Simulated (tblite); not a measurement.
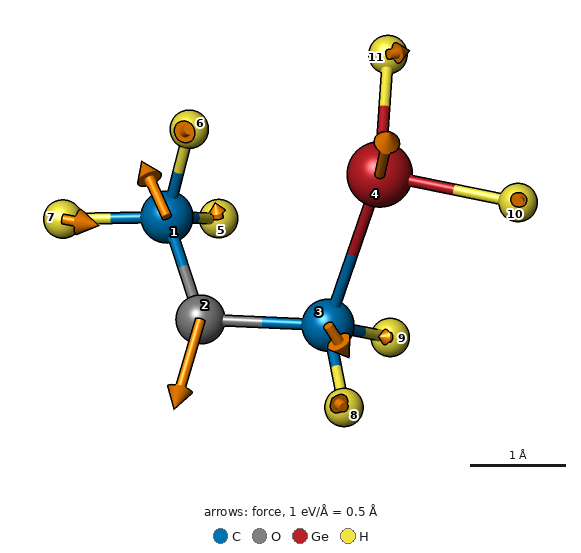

Starting geometry of C₂H₇GeO (multiplicity 2) with the computed forces as orange arrows. A ball-and-stick model, seen at a tilt.

Theory: tblite, GFN2-xTB geometry optimisation, gas phase. 

Question: What follows when this structure is relaxed?

Answer: It isn't relaxed: the largest force vector, on O2, is 2.09 eV/Å. The final displacements follow the starting forces only in part (cosine between the two patterns 0.32). The largest move after the best rigid fit is that of H11, 0.42 Å. By element the largest moves are H 0.42 Å, Ge 0.17 Å, C 0.09 Å, O 0.07 Å. Near-neighbour distances that change, for instance: C3–Ge4 1.951 → 2.076 Å, C1–O2 1.359 → 1.401 Å, Ge4–H11 1.542 → 1.579 Å, C1–H7 1.117 → 1.088 Å. Bond angles that change, for instance: H10–Ge4–H11 106.1° → 95.6°, C3–Ge4–H11 112.9° → 103.7°, Ge4–C3–H9 109.8° → 101.6°. After 65 geometry steps the energy has fallen by 7.88 kcal/mol.

Run time: the GFN2-xTB geometry optimisation behind this (11 atoms in its input) took 0.19 s of wall time on one thread of Arm Neoverse V2, with a peak memory of 0.18 GiB. The host was shared, so the time is rough.
